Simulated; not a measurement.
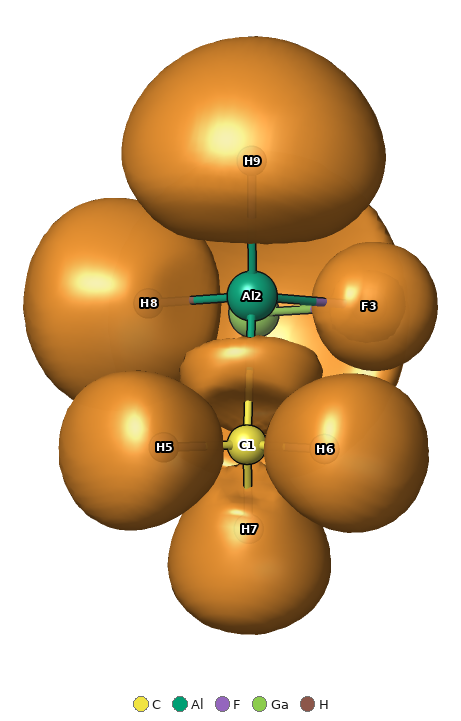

*CH$_{5}$AlFGa. Isosurface of the electron localisation function at 0.8 (orange), seen at an oblique angle. Core shells and regions of very low density are left out.*

Geometry: B3LYP/6-31G*.

Computed with isolated molecule in a Gaussian basis; Kohn-Sham density functional theory, functional PBE0.

| atom | x (Å) | y (Å) | z (Å) |
| --- | --- | --- | --- |
| C | -2.0286 | -1.7484 | -0.9848 |
| Al | -1.8486 | -1.1407 | 0.8779 |
| F | -0.1068 | -1.0291 | 1.3747 |
| Ga | -0.0136 | 1.0272 | 1.5565 |
| H | -3.0531 | -1.5938 | -1.3493 |
| H | -1.8157 | -2.8213 | -1.0810 |
| H | -1.3572 | -1.2216 | -1.6747 |
| H | -1.8648 | 0.5857 | 0.9799 |
| H | -2.6863 | -1.7267 | 2.0997 |

Question: What do the ELF domains correspond to?

Answer: The surface consists of one region between bonded Al–C atoms (shared pairs), five regions around hydrogen nuclei, one lobe on Ga, pointing away from the bonds (lone pairs) and one region wrapped around F (its valence shell).

Values along some short contacts:
Al–F (1.81 Å): the ELF peaks at about 0.85 in the valence shell of F, 0.5 Å from its nucleus, and is about 0.35 at the midpoint. C–Al (1.97 Å): the ELF peaks at about 0.95 between the atoms, as expected for a shared but strongly polarised pair.

The run behind this (9 atoms in its input) took 48 s (wall time) on one thread of AMD EPYC (Zen 3). Command: `dft run input.yaml --threads 1 --pin off --max-ram 2610MiB --events-out events.jsonl --progress --plain --runs-dir runs`. The host was shared, and the program was a development build.
